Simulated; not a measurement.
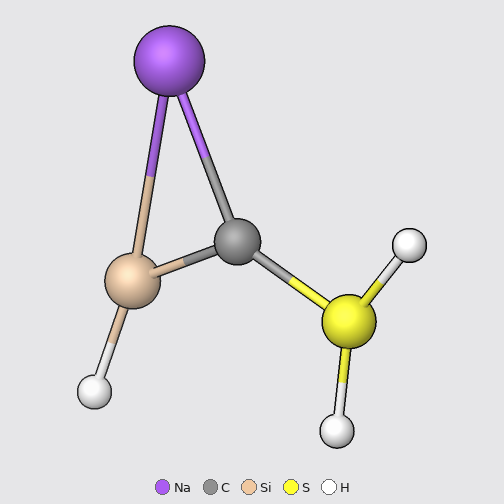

Starting geometry of the run.

Input file:

```yaml
crystal:
  periodic: [false, false, false]
  atoms:
    - {symbol: Na, position_ang: [-2.020120, -0.282041, 1.021078]}
    - {symbol: C, position_ang: [-0.271954, 0.198031, -0.369771]}
    - {symbol: Si, position_ang: [0.838628, -0.482718, 0.752734]}
    - {symbol: S, position_ang: [0.071212, 0.756291, -1.939517]}
    - {symbol: H, position_ang: [2.326434, -0.509152, 0.837055]}
    - {symbol: H, position_ang: [1.412611, 0.814655, -2.155949]}
    - {symbol: H, position_ang: [-1.168035, 1.022336, -2.406664]}
basis:
  gaussian: {orbitals: def2-SVP}
hamiltonian: {xc: pbe, dispersion: d4}
relax: {f_tol: 0.03, max_steps: 250}
```

It was started with:

```sh
dft run in.yaml --threads 2 --pin off --events-out ev --progress --plain --max-ram 4352MiB
```

Output (its end):

```
mean field -24189.83599435 eV, -888.9600763326 hartree, gradient 1.2e-5 eV, S^2 0.000000; 1 other end points of the search recorded, 0 dependent functions left out
the calculation of the forces begins
reference -24189.83603804 eV, -888.9600779382 hartree; 25, 25 occupied and 55, 55 virtual orbitals, 908 factors
Total energy: -24190.03509921 eV, -888.9673933013 hartree
Atom 0 at    -2.005428    -0.671042     1.235624 Å, force     0.002773     0.000587    -0.001996 eV/Å
Atom 1 at    -0.490427     0.103358    -0.297303 Å, force     0.004704     0.001669     0.005267 eV/Å
Atom 2 at     0.726722    -0.247654     0.973841 Å, force    -0.006501    -0.001070    -0.000404 eV/Å
Atom 3 at    -0.075457     0.276453    -1.931999 Å, force    -0.000177     0.000618    -0.004570 eV/Å
Atom 4 at     2.078643    -0.078299     0.187331 Å, force     0.000287     0.001230    -0.001317 eV/Å
Atom 5 at     1.321210     0.552725    -2.065014 Å, force    -0.000662    -0.001019     0.000492 eV/Å
Atom 6 at    -0.366488     1.581860    -2.363514 Å, force    -0.000422    -0.002016     0.002527 eV/Å
Dipole moment:    -1.108308    -0.058290    -0.100774 e Å
```

The run behind this (7 atoms in its input) took 8.5 s (wall time) on 2 threads of AMD EPYC 9R45. The host was shared, so the time is rough. The program was a development build.
